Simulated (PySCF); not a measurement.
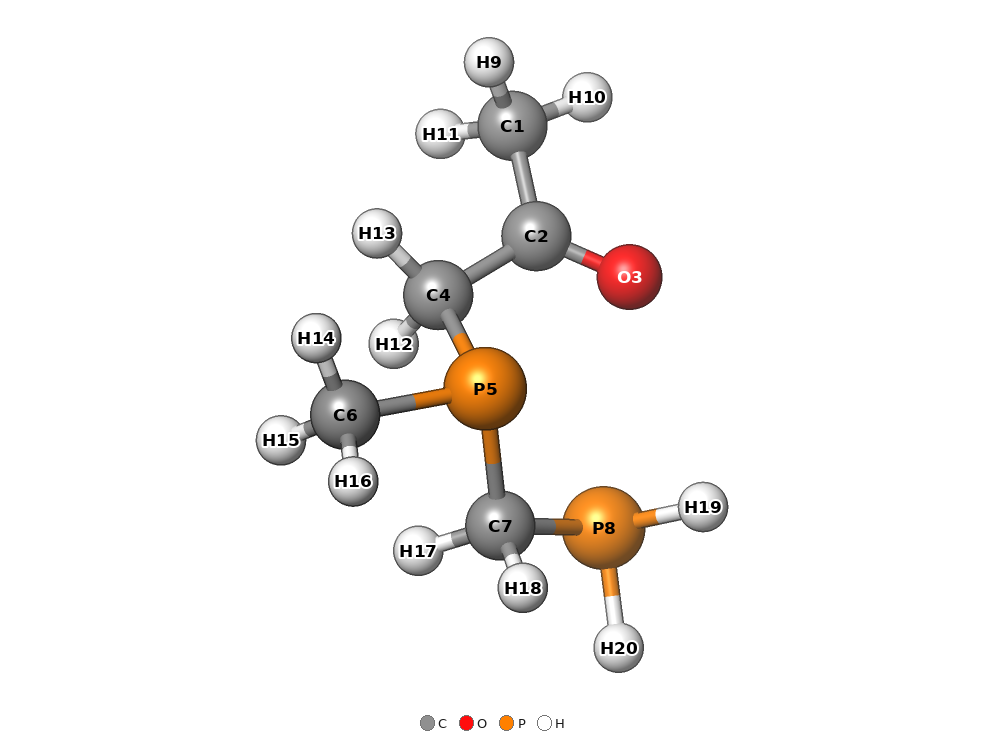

The geometry was computed by an optimisation with PBE0-D3(BJ)/def2-SVP. No frequency run is at hand to confirm it as a minimum. Method: GIAO PBE0/pcSseg-1 NMR shielding, non-relativistic, gas phase (PySCF 2.14.0), and the same with a continuum solvent (IEF-PCM, Bondi radii x 1.2, gas-phase geometry).

How do dipole (D), HOMO–LUMO gap (eV), σ(O3) (ppm), σ(C2) (ppm), σ(H13) (ppm) change in benzene (ε = 2.3), dichloromethane (ε = 8.9)?

| medium | dipole (D) | HOMO–LUMO gap (eV) | σ(O3) (ppm) | σ(C2) (ppm) | σ(H13) (ppm) |
| --- | --- | --- | --- | --- | --- |
| gas phase | 3.48 | 6.18 | −351.6 | −25.3 | 28.97 |
| benzene | 4.10 | 6.22 | −329.6 | −28.8 | 28.77 |
| dichloromethane | 4.83 | 6.25 | −307.3 | −32.5 | 28.54 |

Cost: 3 timed runs behind this (PBE0/pcSseg-1 NMR shielding; inputs of 20 atoms) took 57 to 67 s of wall time each, on one thread of Arm Neoverse V1. The hosts were shared, so the times are rough.
